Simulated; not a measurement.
# Is the response still linear at 0.3 V/Å? 1T-ZnBr2 5 layers, AA

The dipole of a slab grows in proportion to a weak field along its normal. Does the weak-field slope carry to a strong field?

Set-up. Plane waves with PAW datasets (the program's set soft_2), PBE-D3(BJ); atoms held at their relaxed places, 18 Å of vacuum, dipole correction, cell area 12.14 Å², 18×18 k-points, smearing 0.02585 eV. Without field the slab has a gap of 3.24 eV.

```tsv
run	field (V/Å)	dipole (e·Å)
run 1	−0.10	−0.15362
run 2	0.00	0.00000
run 3	0.10	0.15362
run 4	0.30	?
```

**Question.** What value belongs in the row marked “?”, and how far can the other rows tell?

A least-squares line through the 3 rows shown has slope 1.536200 and intercept 0.000000; no row lies more than 0.00001 e·Å off it. A perfect conductor with that slope would be 180.95 × 1.53620 / 12.14 = 22.90 Å thick. At 0.30 it gives 1.536200 × 0.30 + 0.000000 = 0.46086 e·Å, beyond the rows fitted. Rounding and scatter of the rows alone allow about ±0.00001 e·Å there.

The run itself gives 0.46108 e·Å: a miss of +0.00022 e·Å. That is under 1 % of the induced dipole, so the response is still linear.

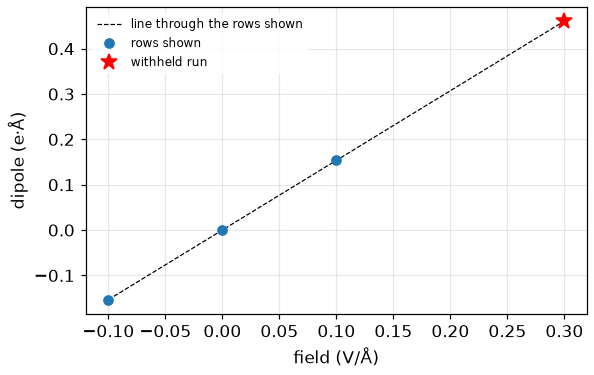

The fit and the withheld run.

Caveats: Ions are held, so this is the electronic response. Of the series that stay linear within 1 %, this collection keeps about one in seven, and it keeps all that bend.

Measured cost of this study's runs, whether or not they are used above (PBE-D3(BJ), ZnBr2, 15 atoms, cutoff 420 eV), all on 4 threads of Arm Neoverse N1, shared host:

| run | k-mesh | runs | wall time |
| --- | --- | --- | --- |
| cell relaxation | 12×12×1 | 1 | 11 min |
| SCF, bands and DOS | 18×18×1 | 1 | 3.5 min |
| SCF and bands | 18×18×1 | 4 | 3.7 to 3.8 min each |

[Logs are printed without paths, hosts, clocks, repeated set-up lines and the standing remarks that a program may print on its own settings, such as how far it seeks lower states.]
